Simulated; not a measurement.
C6H4F6O2Zn: single-point calculation

The run: single-point calculation of C6H4F6O2Zn, multiplicity 2. Method and program: UHF, ccsd_t/aug-cc-pVDZ.

The geometry comes from this level: PBE0-D4/def2-TZVP.

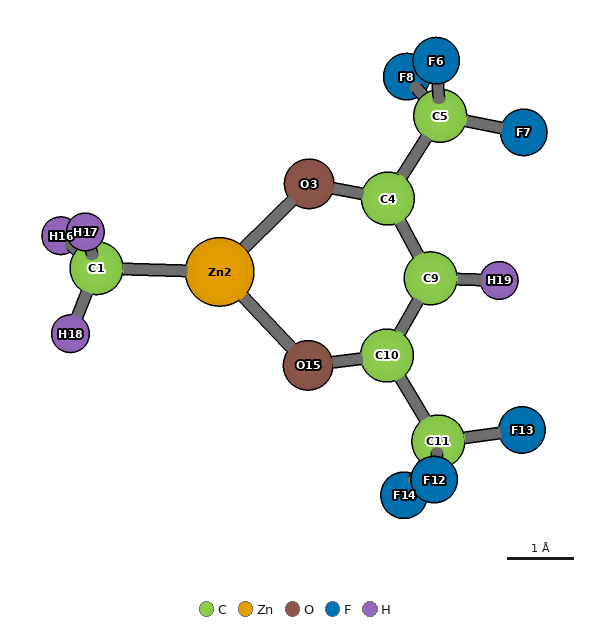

The input geometry (ball-and-stick view, seen at a tilt; atoms are numbered from 1 in the order of the input). Sticks mark near contacts. Bond lengths as drawn: C–C 1.39 to 1.54 Å, C–F 1.33 Å, C–H 1.08 to 1.09 Å, C–O 1.25 Å, C–Zn 1.94 Å and O–Zn 1.98 Å.

### Input file
```yaml
crystal:
  periodic: [false, false, false]
  atoms:
    - {symbol: C, position_ang: [-1.918016, -1.291567, 3.052835]}
    - {symbol: Zn, position_ang: [-0.948100, -0.638213, 1.507516]}
    - {symbol: O, position_ang: [-0.946285, 1.047924, 0.466718]}
    - {symbol: C, position_ang: [-0.230715, 1.300953, -0.529868]}
    - {symbol: C, position_ang: [-0.472403, 2.705005, -1.111302]}
    - {symbol: F, position_ang: [-0.223303, 3.627801, -0.184885]}
    - {symbol: F, position_ang: [0.299027, 2.961881, -2.167174]}
    - {symbol: F, position_ang: [-1.742878, 2.824957, -1.490460]}
    - {symbol: C, position_ang: [0.714969, 0.480224, -1.136394]}
    - {symbol: C, position_ang: [0.977919, -0.799741, -0.658455]}
    - {symbol: C, position_ang: [2.036547, -1.654161, -1.377564]}
    - {symbol: F, position_ang: [3.010712, -1.975806, -0.529206]}
    - {symbol: F, position_ang: [2.585107, -1.023310, -2.415386]}
    - {symbol: F, position_ang: [1.482883, -2.779010, -1.824920]}
    - {symbol: O, position_ang: [0.451449, -1.381835, 0.317825]}
    - {symbol: H, position_ang: [-2.994243, -1.226473, 2.882338]}
    - {symbol: H, position_ang: [-1.677901, -0.691406, 3.932654]}
    - {symbol: H, position_ang: [-1.659884, -2.330836, 3.260625]}
    - {symbol: H, position_ang: [1.255104, 0.843613, -1.994886]}
basis:
  gaussian: {orbitals: aug-cc-pVDZ}
magnetization: {spin_polarized: true, initial_magnetization: 1}
hamiltonian: {xc: {name: HF}}
correlation: {method: ccsd_t, electrons: all}
accuracy: high
```

Run on 11 CPU threads, shared host.

Run as:
```bash
dft run in.yaml --threads 11 --pin off --events-out ev --progress --plain --max-ram 110592MiB --backend cuda --devices 0, --max-vram 75GiB
```

### What the program printed
```
Error: a molecule whose nuclei and cores have a total charge of 140 cannot have a net charge of 0 together with 1 unpaired electrons
```

### What the run reported

| quantity | value |
| --- | --- |
| outcome | refused by the program |

### Diagnosis

A setting was made wrong on purpose: the charge and multiplicity don't fit the number of electrons. The program refused the input: “a molecule whose nuclei and cores have a total charge of 140 cannot have a net charge of 0 together with 1 unpaired electrons”

The run behind this (19 atoms in its input) lasted 0.05 s of wall time on one NVIDIA H100 GPU, with 11 threads of AMD EPYC 7R13. The machine was shared with other jobs. The program was a development build.
